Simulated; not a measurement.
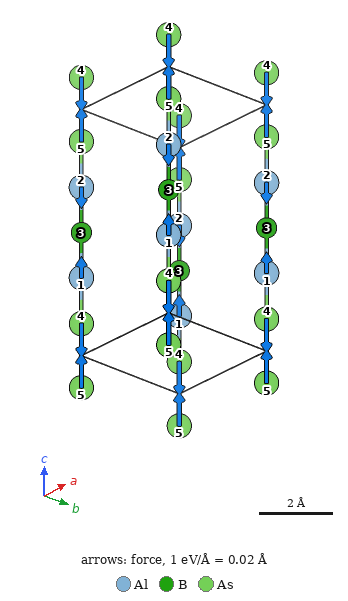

Starting geometry of crystalline Al2BAs2 (a generated structure, set up in P4/mmm) (coarse preliminary run) with the computed forces as blue arrows. A ball-and-stick model of the cell of the calculation, seen from a free direction.

Computed with DFT PBE, scalar-relativistic, plane waves, PAW. (plane-wave cutoff 420 eV; k-point mesh 6 × 6 × 2; occupations gaussian; smearing width 0.1 eV; no spin polarisation; cell and atoms relaxed; force threshold 0.04 eV/Å; at most 70 steps)

Is this structure relaxed? If not, where do the atoms go?

It isn't relaxed: the largest force vector, on As atoms, is 53.83 eV/Å. The atoms end up moving mostly along the starting forces (cosine between the two patterns 0.92). Over 19 accepted moves (21 points after the start) the energy falls by 9805 meV per atom. Largest force component: 54 eV/Å at the start, 0.027 eV/Å at the end. The pressure goes from 146.63 to 0.06 GPa. The SCF was repeated twice at an unchanged geometry on a basis and grid sized afresh for the cell, which shifted the energy by 181 meV per atom at most. The largest moves relative to the cell, 0.18 Å, are those of Al1 and Al2. Al2 goes along −c. Largest moves by element: Al 0.18 Å, As 0.13 Å. B stays in place. The volume changes by −8.8 %, with a = b 3.640 → 2.715 Å (−25.4 %), c 7.597 → 12.452 Å (+63.9 %). Near-neighbour distances that change, for instance: B3–As4 2.811 → 4.733 Å, Al1–As4 1.417 → 2.634 Å, As4–As5 1.976 → 2.986 Å, As4–As4 3.640 → 2.715 Å. The space group stays P4/mmm (No. 123).

Limits of the set-up: the k-point mesh may be coarse for a cell with partly filled bands.

The PBE cell relaxation behind this (5 atoms in its input) took 2.9 min (wall time) on one thread of AMD EPYC 7571, with a peak memory of 0.44 GiB. Command: `dft run input.yaml --threads 1 --pin off --max-ram 2560MiB --backend cpu --events-out ev --progress --plain --runs-dir out`. The host was shared with other jobs. The program was a development build.
